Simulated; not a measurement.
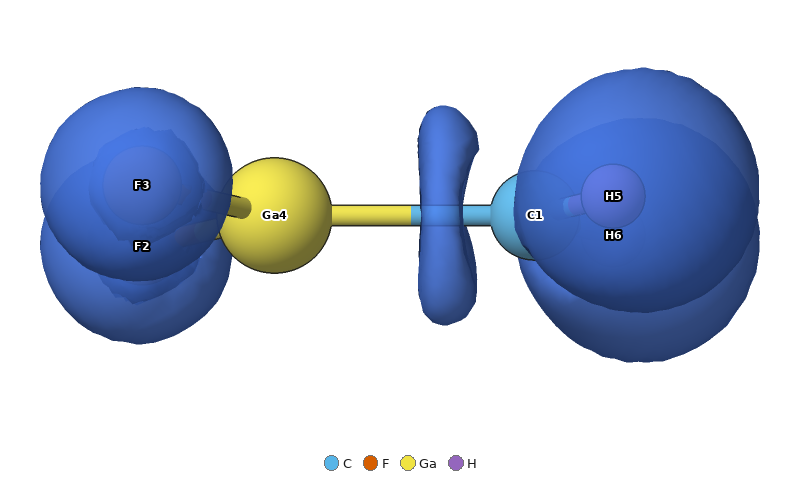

Figure 1: CH$_{2}$F$_{2}$Ga (SMILES [CH2][Ga]([F])[F]) (doublet). Isosurface of the electron localisation function at 0.8 (blue), seen from one side. Only the valence region is drawn (cores and ρ < 0.01 e/Å³ removed).

Geometry: B3LYP-D3(BJ)/def2-SVP.

Method: isolated molecule in a Gaussian basis; Kohn-Sham density functional theory, functional PBE0.

```xyz
6

C     1.1450   -1.0866   -1.0606
F     1.5139   -2.2137    1.9483
F    -1.0409   -2.7393    0.6571
Ga    0.5425   -2.0076    0.5064
H     0.5097   -0.9770   -1.9449
H     2.1429   -0.6411   -1.1194
```

Where are the electrons localised?

The surface consists of two regions around hydrogen nuclei, one lobe of the valence shell of C pointing towards Ga (polar bonds) and two regions wrapped around F (the valence shell of each). Profiles from the grid: Ga–F (1.75 Å): the ELF peaks at about 0.80 in the valence shell of F, 0.5 Å from its nucleus, and is about 0.15 at the midpoint. C–Ga (1.91 Å): the ELF peaks at about 0.90 in the valence shell of C, 0.7 Å from its nucleus, and is about 0.50 at the midpoint.

The run behind this (6 atoms in its input) took 31 s (wall time) on one thread of AMD EPYC (Zen 3). The command was `dft run input.yaml --threads 1 --pin off --max-ram 2610MiB --events-out events.jsonl --progress --plain --runs-dir runs`. The host was shared, and the program was a development build.
